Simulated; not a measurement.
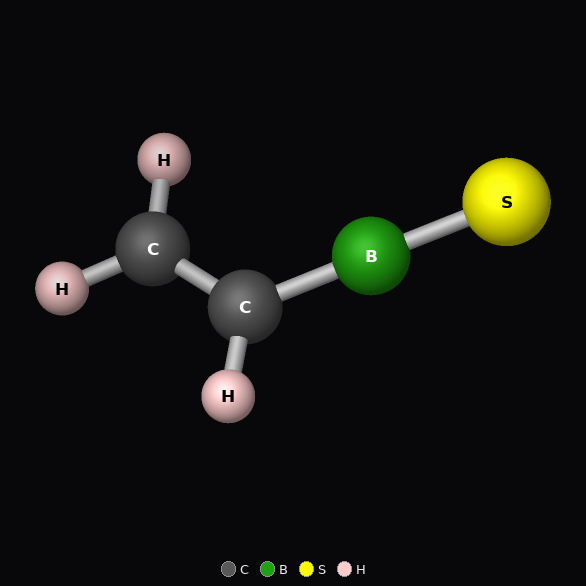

The geometry was computed by an optimisation with PBE-D4/def2-SVP. No frequency run is at hand to confirm it as a minimum. Properties computed with RKS PBE-D4/def2-SVP.

**Estimate the dipole moment.**

2.63 D.

**Estimate the dispersion correction.**

−13.2 kJ/mol.

Time and hardware: the run behind this (7 atoms in its input) took 13 s on 2 threads of AMD EPYC 7R43. The host was shared with other jobs. The program was a development build.
